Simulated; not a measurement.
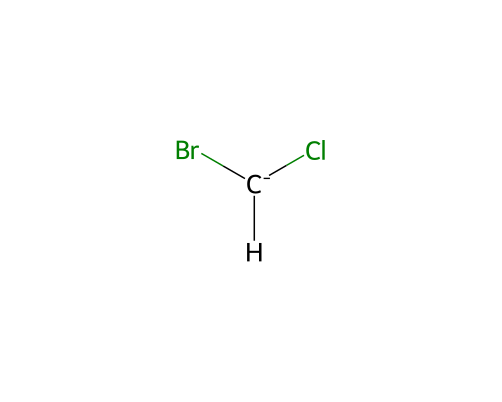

Figure made from data computed with an electronic-structure code.

A structural formula. State: charge −1, singlet.

**Give its SMILES.**

Cl[CH-]Br

**What is the molecular formula?**

CHBrCl, charge -1.

**An optimisation with PBE0-D4/def2-TZVPD gave a structure of which point group?**

C1.

Time and hardware: the PBE0-D4/def2-TZVPD relaxation behind this (4 atoms in its input) took 27 s of wall time on 2 threads of Arm Neoverse V1. The host was shared, and the program was a development build.
